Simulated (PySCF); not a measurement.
C₅H₉BOSi

Input

```
{"job": {"kind": "uv", "xc": "CAM-B3LYP", "basis": "def2-SVPD", "nstates": 8, "ntriplets": 3}, "charge": 0, "multiplicity": 1}
C     -2.654604     0.668678    -0.963426
C     -1.835262    -0.338805    -0.728842
C     -1.012667    -0.492620     0.514310
C      0.435398    -0.290651     0.180318
C      1.397284    -1.226628     0.265385
B      2.789745    -0.678856    -0.188116
O      2.722756     0.619279    -0.568970
Si     1.223328     1.305850    -0.474022
H     -2.806383     1.455328    -0.242180
H     -3.215591     0.747475    -1.879381
H     -1.695527    -1.116099    -1.468799
H     -1.321993     0.253081     1.251024
H     -1.164011    -1.491398     0.935265
H      1.180020    -2.229063     0.615550
H      3.813535    -1.245043    -0.232654
H      1.305352     2.383713     0.504847
H      0.831621     1.687790    -1.824313
```

Launched as:

```sh
OMP_NUM_THREADS=1 python probes_run.py task.json out
```

Geometry: GFN2-xTB.

Level of theory: CAM-B3LYP/def2-SVPD, SCF density, gas phase in PySCF.

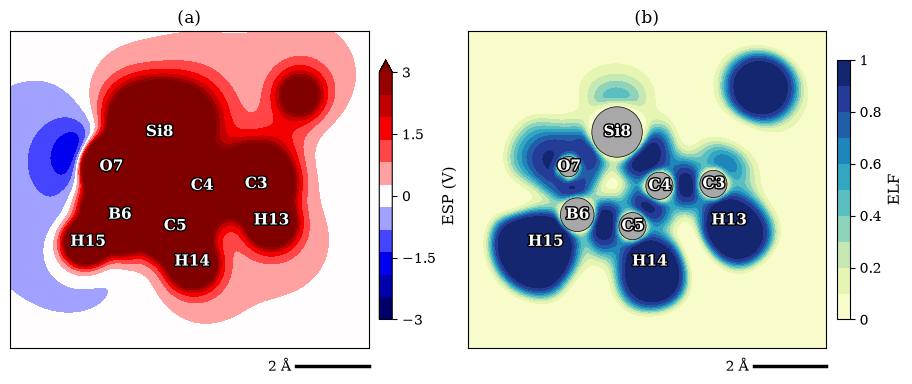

Figure 1. (a) electrostatic potential; (b) electron localisation function on the plane of atoms C4, C5 and B6. Grey discs cover the atomic cores in the ELF map.

Question: Interpret the plot.

Answer:
- The plane passes through C, B, O, Si and H nuclei.
- C–C (1.34 Å): the ELF peaks at about 0.90 between the atoms (a short, multiple covalent bond).
- B–O (1.35 Å): the ELF peaks at about 0.90 between the atoms; a short, strongly polar bond.
- C–B (1.56 Å): the ELF peaks at about 1 between the atoms, as expected for localised, covalent bonding.
- Si–O (1.65 Å): the ELF peaks at about 0.90 between the atoms; a shared but strongly polarised pair.
- C–Si (1.90 Å): the ELF peaks at about 0.95 between the atoms: a shared electron pair.
- The ELF also peaks beside O7, away from the bonds: lone-pair regions.
- In this plane, outside the dense part of the molecule, the potential is most negative (−1.8 V) near O7.

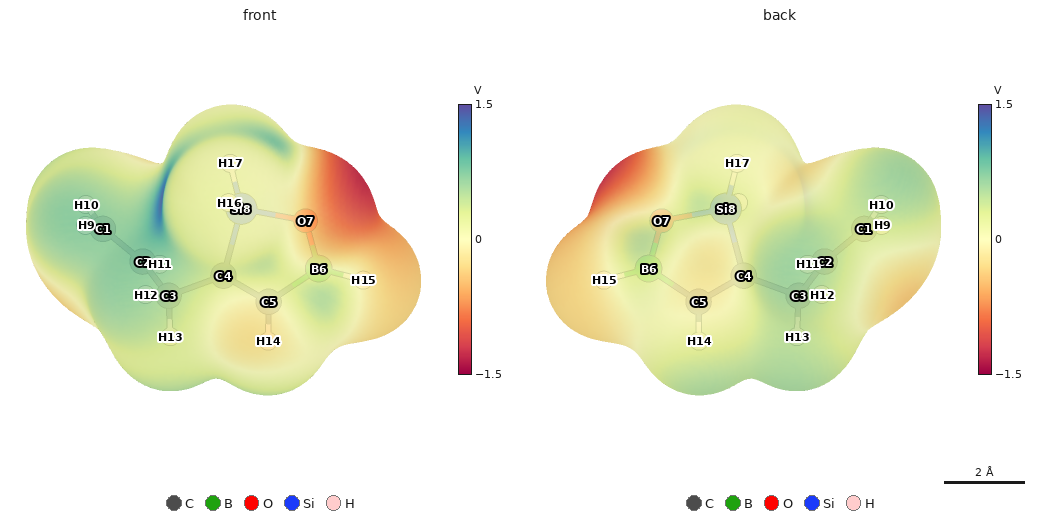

Figure 2. The electrostatic potential painted on the density surface at 0.001 e/bohr³, seen from the front and from behind; the colour scale runs from red (negative) to blue (positive).

Question: Describe the electrostatic potential map.

Answer: The most negative region (about −1.2 V) lies over O7, the most positive (about +1.2 V) over Si8. O7 is a likely acceptor of a hydrogen bond.

The TDDFT CAM-B3LYP/def2-SVPD run behind this (17 atoms in its input) took 75 s (wall time) on one thread of Arm Neoverse V2, with a peak memory of 1 GiB. The host was shared with other jobs.
